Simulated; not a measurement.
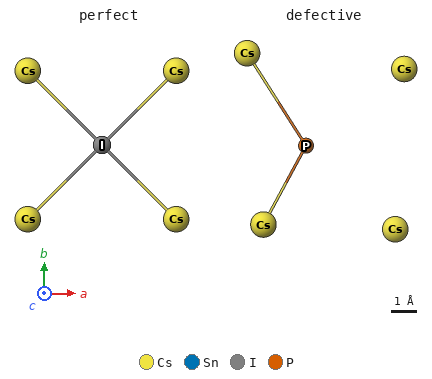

Left: perfect CsSnI3. Right: the same region with one point defect, after relaxing the atoms in a supercell of 40 sites. Style: ball-and-stick. Shown: the atoms within 5.4 Å of one point, in a slice 4.2 Å thick across the line of sight, along the c axis.

Computed with DFT, PBEsol, PAW, plane waves. Set-up: plane-wave cutoff 420 eV; k-point mesh 1 × 1 × 1; mesh shifted by (0.25, 0.25, 0.25); no spin polarisation. Fermi-Dirac smearing of 0.01 eV. The axes drawn are those of the host's conventional cell.

**What kind of defect was made?**

An iodine atom is replaced by phosphorus.

The charge state of the cell is 0.

**What does the relaxation do around it?**

In the host the I atom has 2 Sn at 3.08 Å; the P atom ends with 1 I at 2.53 Å, 2 Sn at 2.59 to 2.83 Å. Of the host's atoms, an iodine atom moves furthest from its site, by 2.03 Å. The P atom itself moves about 0.51 Å from where it was put, the exact value depending on how a shift of the host is counted.

Run time: the PBEsol relaxation behind this (40 atoms in its input) needed 24 s (wall time) on one NVIDIA GB200 GPU, with 8 threads of Arm Neoverse V2. The machine was shared with other jobs. The program was a development build.
